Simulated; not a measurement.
The crystal is AlGaN2 (heterobilayer).

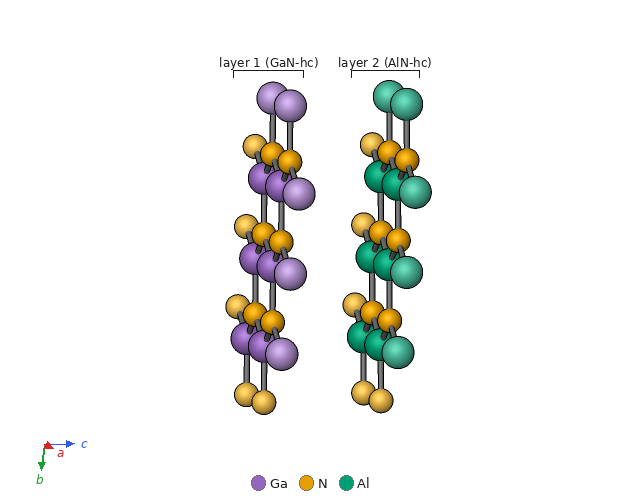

The structure (gallium purple, nitrogen orange, aluminium teal). 2×3×1 cells are drawn. Some periodic images of atoms are drawn too.

The cell holds 4 atoms: 1 Ga, 2 N and 1 Al. Its edges and angles: a = 3.143 Å, b = 3.143 Å, c = 30.900 Å, α = 90.0°, β = 90.0°, γ = 120.0°. Regions: layer 1 (GaN-hc), 2 atoms (1 Ga and 1 N); layer 2 (AlN-hc), 2 atoms (1 Al and 1 N). Vacuum lies along c.

```xyz
4
Lattice="3.1433 0.0000 0.0000 -1.5717 2.7222 0.0000 0.0000 0.0000 30.9000" Properties=species:S:1:pos:R:3
Ga    0.0000    1.8148   13.5480
N     1.5717    0.9074   13.5280
Al    0.0000    1.8148   17.3620
N     1.5717    0.9074   17.3720
```

The structure was relaxed with PBEsol-D3(BJ). The runs that relaxed it are not among those shown.

Gaps computed with an electronic-structure code without a self-energy: PBEsol 2.04 eV, PBEsol+SOC 2.04 eV and HSE06 3.23 eV.

Question: Estimate the G0W0@PBEsol gap with 6×6×1 mesh, 389 empty bands, screening to 75 eV, PAW set soft_1 files.

About 3.79 eV: on its mesh the run moves the gap from 2.04 eV by +1.75 eV. Among the scalar-relativistic levels given, HSE06 is nearest (−0.56 eV). Bands and cutoff are finite, so the gap is not at the basis limit. The miss can reach some tenths of an eV and take either sign; the mesh is an error of its own. The mesh in the plane is coarse for a sheet; gap and any exciton binding can still move on denser ones. The many-body steps are scalar-relativistic: spin-orbit coupling is not in them.

Wall times in the study that this comes from, which may hold more runs than are used here (AlGaN2, 4 atoms, cutoff 420 eV), all on 8 threads of Arm Neoverse V1, shared host:

| run | level | k-mesh | empty bands | screening cutoff | frequencies | wall time |
| --- | --- | --- | --- | --- | --- | --- |
| SCF and bands | PBEsol | 9×9×1 | – | – | – | 2.6 s |
| G0W0 | PBEsol | 6×6×1 | 389 | 75 eV | contour deformation | 82 s |
| SCF and bands | HSE06 | 6×6×1 | – | – | – | 31 s |
| SCF and bands | PBEsol, spin-orbit | 9×9×1 | – | – | – | 8.7 s |

[Paths, hosts, dates, memory and timing lines, banners, echoed tables and standing remarks are left out of the program output.]

[Logs are printed without paths, hosts, clocks, repeated set-up lines and the standing remarks that a program may print on its own settings, such as how far it seeks lower states.]

[Runs of the session that timed out or met a known fault of the program may be left out.]

[Cells called generated may have been cut or substituted from an entry of the Crystallography Open Database or the Materials Project.]

[Hosts, paths, dates, database ids (printed as entryN), source tags and the programs' standing remarks are cut or masked in the printed files.]
